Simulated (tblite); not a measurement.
## Run report: C$_{4}$H$_{7}$NO, saddle-point search

C$_{4}$H$_{7}$NO, computed with GFN2-xTB saddle search (eigenvector following) and harmonic vibrations, gas phase (tblite 0.8.0).

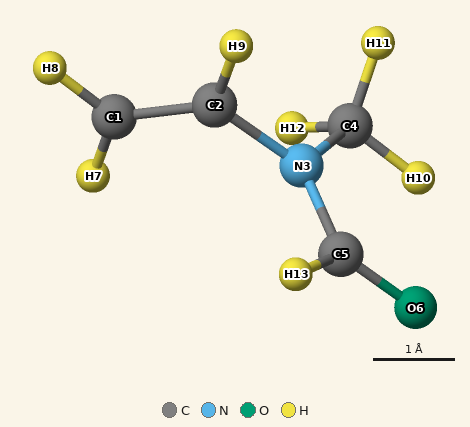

Figure 1. The structure as given in the input (ball-and-stick view, seen at a tilt; atoms are numbered from 1 in the order of the input). Bond lengths as drawn: C–C 1.32 Å, C–H 1.08 to 1.11 Å, C–N 1.35 to 1.45 Å and C–O 1.21 Å.

### Input file
```
{"job": {"xc": "GFN2-xTB", "basis": "xTB", "kind": "saddle"}, "charge": 0, "multiplicity": 1}
C     -1.802401    -0.800079     0.252080
C     -0.573559    -0.647593     0.706041
N      0.446287    -0.008117    -0.042578
C      0.499129     1.436678     0.023397
C      1.359016    -0.690673    -0.757858
O      2.257055    -0.194026    -1.393399
H     -2.082264    -0.472819    -0.735219
H     -2.570577    -1.256093     0.850920
H     -0.283349    -0.982784     1.697104
H      1.369943     1.758938    -0.545383
H      0.594014     1.765273     1.060386
H     -0.403410     1.873363    -0.408225
H      1.190115    -1.782068    -0.707266
```

The first line tells a small driver script what to run in tblite; the rest is the geometry in Å.

Machine: 1 CPU thread, shared host.

Launch command:
```bash
OMP_NUM_THREADS=1 python <driver script> task.json out
```

### Output
```
step      E/eV     max force
  0    -519.42172   0.0354
  1    -519.42290   0.0394
  2    -519.42295   0.0075
  3    -519.42297   0.0000
lowest wavenumbers (cm-1): -143.3 124.7 144.2 250.5 292.4 307.6
```

### Trajectory as extended XYZ (Å, eV, eV/Å), 4 frames, from step=0 to step=3
```
13
Properties=species:S:1:pos:R:3:forces:R:3 step=0 energy=-519.42172
C    -1.8024   -0.8001    0.2521    0.0000  -0.0040   0.0010
C    -0.5736   -0.6476    0.7060    0.0000   0.0030  -0.0020
N     0.4463   -0.0081   -0.0426    0.0040   0.0010  -0.0020
C     0.4991    1.4367    0.0234   -0.0010   0.0020   0.0010
C     1.3590   -0.6907   -0.7579   -0.0280  -0.0120   0.0180
O     2.2571   -0.1940   -1.3934    0.0230  -0.0010  -0.0190
H    -2.0823   -0.4728   -0.7352   -0.0060   0.0210   0.0070
H    -2.5706   -1.2561    0.8509    0.0120  -0.0260  -0.0150
H    -0.2833   -0.9828    1.6971    0.0020   0.0040  -0.0010
H     1.3699    1.7589   -0.5454   -0.0020  -0.0040  -0.0020
H     0.5940    1.7653    1.0604    0.0030   0.0080  -0.0030
H    -0.4034    1.8734   -0.4082   -0.0010   0.0050   0.0050
H     1.1901   -1.7821   -0.7073   -0.0050   0.0030   0.0130
13
Properties=species:S:1:pos:R:3:forces:R:3 step=1 energy=-519.42290
C    -1.7993   -0.8103    0.2398    0.0040  -0.0020   0.0070
C    -0.5777   -0.6414    0.7076   -0.0100  -0.0020  -0.0030
N     0.4443    0.0016   -0.0353    0.0010   0.0010   0.0000
C     0.5051    1.4459    0.0261    0.0050   0.0220   0.0030
C     1.3505   -0.6918   -0.7485    0.0030   0.0010  -0.0020
O     2.2512   -0.2081   -1.3909   -0.0060  -0.0030   0.0040
H    -2.0753   -0.4759   -0.7463    0.0000   0.0000   0.0010
H    -2.5649   -1.2884    0.8248    0.0080   0.0050  -0.0050
H    -0.2922   -0.9764    1.7000    0.0000   0.0000   0.0000
H     1.3509    1.7625   -0.5840   -0.0290  -0.0070   0.0210
H     0.6507    1.7788    1.0574   -0.0050  -0.0090  -0.0380
H    -0.4162    1.8848   -0.3637    0.0290  -0.0090   0.0120
H     1.1729   -1.7813   -0.6869    0.0010   0.0030  -0.0010
13
Properties=species:S:1:pos:R:3:forces:R:3 step=2 energy=-519.42295
C    -1.7989   -0.8103    0.2412    0.0000   0.0000   0.0010
C    -0.5771   -0.6416    0.7081   -0.0010   0.0000   0.0000
N     0.4445    0.0015   -0.0352    0.0000  -0.0010   0.0000
C     0.5052    1.4458    0.0260   -0.0010  -0.0050   0.0000
C     1.3496   -0.6916   -0.7500    0.0010   0.0000   0.0000
O     2.2495   -0.2077   -1.3932   -0.0010   0.0000   0.0010
H    -2.0757   -0.4754   -0.7445    0.0000   0.0000   0.0000
H    -2.5638   -1.2885    0.8266    0.0010   0.0010  -0.0010
H    -0.2908   -0.9770    1.7001    0.0000   0.0000   0.0000
H     1.3553    1.7622   -0.5760    0.0050   0.0010  -0.0050
H     0.6413    1.7786    1.0570    0.0020   0.0020   0.0070
H    -0.4111    1.8853   -0.3718   -0.0070   0.0020  -0.0020
H     1.1720   -1.7811   -0.6885    0.0000   0.0000   0.0000
13
Properties=species:S:1:pos:R:3:forces:R:3 step=3 energy=-519.42297
C    -1.7991   -0.8103    0.2401    0.0000   0.0000   0.0000
C    -0.5777   -0.6415    0.7078    0.0000   0.0000   0.0000
N     0.4443    0.0015   -0.0351    0.0000   0.0000   0.0000
C     0.5051    1.4458    0.0260    0.0000   0.0000   0.0000
C     1.3502   -0.6917   -0.7487    0.0000   0.0000   0.0000
O     2.2506   -0.2080   -1.3913    0.0000   0.0000   0.0000
H    -2.0751   -0.4756   -0.7459    0.0000   0.0000   0.0000
H    -2.5644   -1.2884    0.8250    0.0000   0.0000   0.0000
H    -0.2919   -0.9767    1.7001    0.0000   0.0000   0.0000
H     1.3511    1.7625   -0.5820    0.0000   0.0000   0.0000
H     0.6487    1.7786    1.0563    0.0000   0.0000   0.0000
H    -0.4144    1.8849   -0.3651    0.0000   0.0000   0.0000
H     1.1727   -1.7812   -0.6872    0.0000   0.0000   0.0000
```

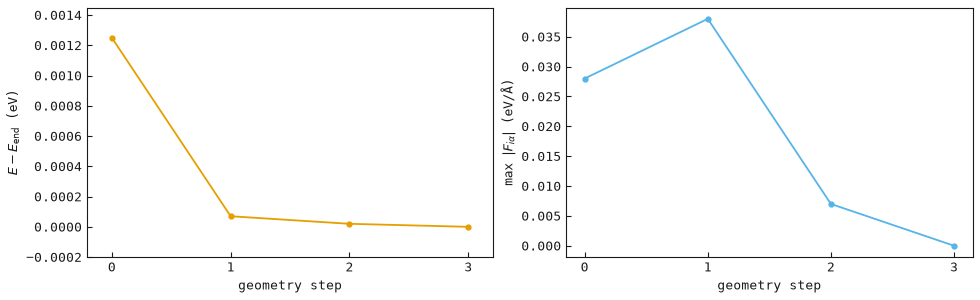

Figure 2. Progress of the saddle-point search, step by step (steps are counted from 0).

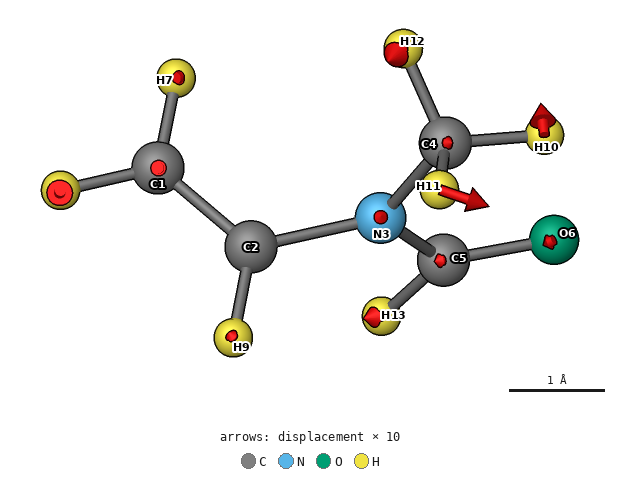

Figure 3. The starting structure with the displacements as red arrows, magnified 10 times (ball-and-stick view, seen at a tilt). The two geometries are laid on each other by the best rigid fit. Over 3 geometry steps the energy falls by 0.001 eV. The largest force component goes from 0.028 to under 0.0001 eV/Å. The atom that moves furthest after the best rigid fit is H11 (0.056 Å). Largest moves by element: H 0.056 Å, C 0.016 Å, O 0.016 Å, N 0.012 Å. (Atoms are counted from 1 in the order of the input.)

### Results in brief

| quantity | value |
| --- | --- |
| outcome | converged |
| total energy | −519.4230 eV |
| point group | C1 |
| wall time | 1 s |
| peak memory | 0.19 GiB |

Hardware used: one thread of Intel Xeon Platinum 8488C. The machine was shared with other jobs.
